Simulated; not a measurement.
Al₂SnS₄

The calculation's input:

```
crystal:
  lattice:
    - [-2.5725523833, 2.5725523833, 5.8917660457]
    - [2.5725523833, -2.5725523833, 5.8917660457]
    - [2.5725523833, 2.5725523833, -5.8917660457]
  atoms:
    - { symbol: Al, position: [0.6073696354, 0.6073696354, 0.0] }
    - { symbol: Al, position: [0.3926303646, 0.3926303646, 0.0] }
    - { symbol: Sn, position: [0.0, 0.0, 0.0] }
    - { symbol: S, position: [0.0, 0.5, 0.5] }
    - { symbol: S, position: [0.5, 0.0, 0.5] }
    - { symbol: S, position: [0.7834567326, 0.7834567326, 0.0] }
    - { symbol: S, position: [0.2165432674, 0.2165432674, 0.0] }
kpoints:
  mp_grid: { grid: [8, 8, 8] }
  band_path:
    path:
      - [0.0, 0.0, 0.0]
      - [0.0, 0.0, 0.5]
      - [0.25, 0.25, 0.25]
      - [0.0, 0.5, 0.0]
      - [0.5, 0.5, -0.5]
      - [0.2976625722, 0.7023374278, -0.2976625722]
      - [-0.2976625722, 0.2976625722, 0.2976625722]
      - [-0.0953251443, 0.0953251443, 0.5]
      - [0.5, 0.5, -0.0953251443]
    npoints: 1
hamiltonian:
  xc: r2scan
  dispersion: rvv10
scf:
  occupations: { method: fermi_dirac, width: 0.03 }
  n_extra_bands: 5
output:
  forces: true
  stress: true
  eigenvalues: true
  write_density: true
  write_potential: true
  elf: true
  volumetric_format: npy
```

Command:

```sh
dft run input.yaml --threads 4 --pin off --max-ram 4608MiB --backend cpu --events-out ev --progress --plain --runs-dir out
```

Below, planes, directions and counts refer to the conventional cell (a = 5.15 Å, b = 5.15 Å, c = 11.78 Å, α = 90.00°, β = 90.00°, γ = 90.00°).

Space group I4/mmm; a cell that goes back to a database of computed crystals (as listed there, or changed since), not necessarily the ambient phase; started from the K2MgH4-139 prototype, which need not be the ambient phase.

Method: DFT, r2SCAN+rVV10, plane waves, PAW.

Q: What will maps of the valence pseudo-density and electron localisation function show?

A: Al–S (2.07 Å): the density is about 0.75 e/Å³ at the midpoint; the ELF peaks at about 0.85 in the valence shell of S, 0.9 Å from its nucleus, and is about 0.85 at the midpoint.
Al–Al (2.53 Å): the density is about 0.33 e/Å³ at the midpoint; the ELF peaks at about 0.90 between the atoms.
Sn–S (2.55 Å): the density is about 0.41 e/Å³ at the midpoint; the ELF peaks at about 0.80 in the valence shell of S, 0.8 Å from its nucleus, and is about 0.40 at the midpoint.

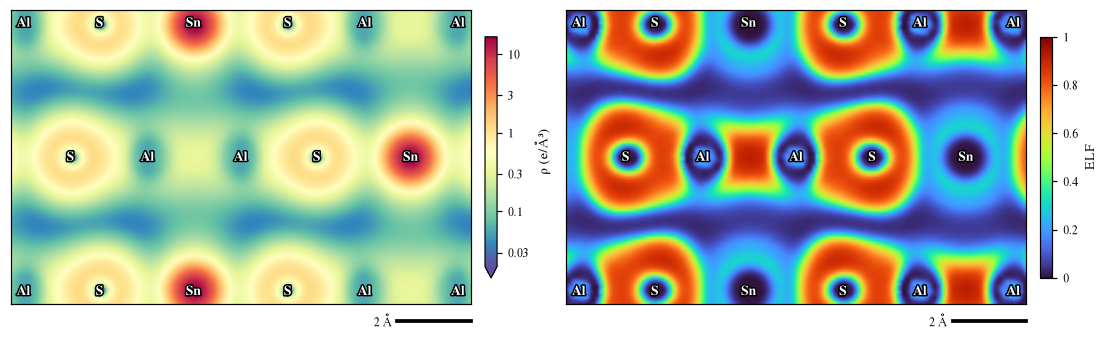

Computed valence pseudo-density and electron localisation function on the (11̄0) plane of the conventional cell, in this order. 

Time and hardware: the r2SCAN+rVV10 single point behind this (7 atoms in its input) took 20 s (wall time) on 4 threads of Arm Neoverse V1, with a peak memory of 1.6 GiB. The host was shared, so the time is rough. The program was a development build.
